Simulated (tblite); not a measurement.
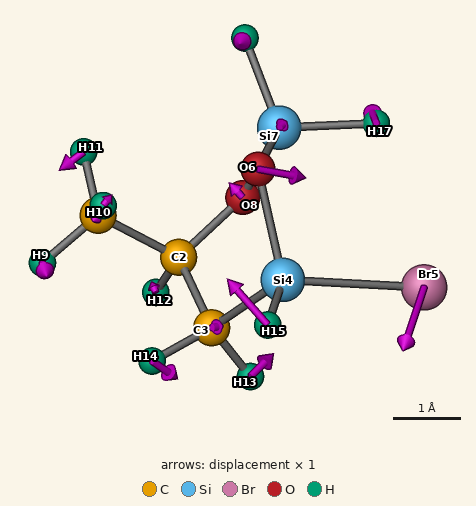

A relaxation of C3H9BrO2Si2. The starting structure is drawn; purple arrows show the displacements, at their true length. The two geometries are superimposed by the best rigid fit.

The picture is a ball-and-stick view, seen at a tilt.

The calculation used tblite, GFN2-xTB geometry optimisation, gas phase. 

Atoms of which element are displaced furthest, and by how much?

Answer. Bromine: up to 1.50 Å, against 0.94 Å for hydrogen.

What happened in the run?

Answer. Over 81 geometry steps the energy falls by 112.9 kJ/mol. The largest move after the best rigid fit is that of the Br atom, 1.50 Å. Largest moves by element: Br 1.50 Å, H 0.94 Å, O 0.85 Å, C 0.29 Å, Si 0.24 Å. Some distances before and after: Br–Si 3.350 → 4.408 Å, O–Si 1.719 → 1.609 Å, O–Si 1.724 → 1.646 Å, O–Si 1.689 → 1.616 Å. Among the angles between lasting bonds that change: Si–O–Si 104.7° → 127.2°, C–O–Si 115.8° → 128.2°, H–Si–H 107.6° → 119.5°. Among other motions, torsion angles change about O–Si by about 60°, C–Si by about 55°, O–Si by about 40°. Cost: 0.85 s on 1 thread of Arm Neoverse V1 (shared host).
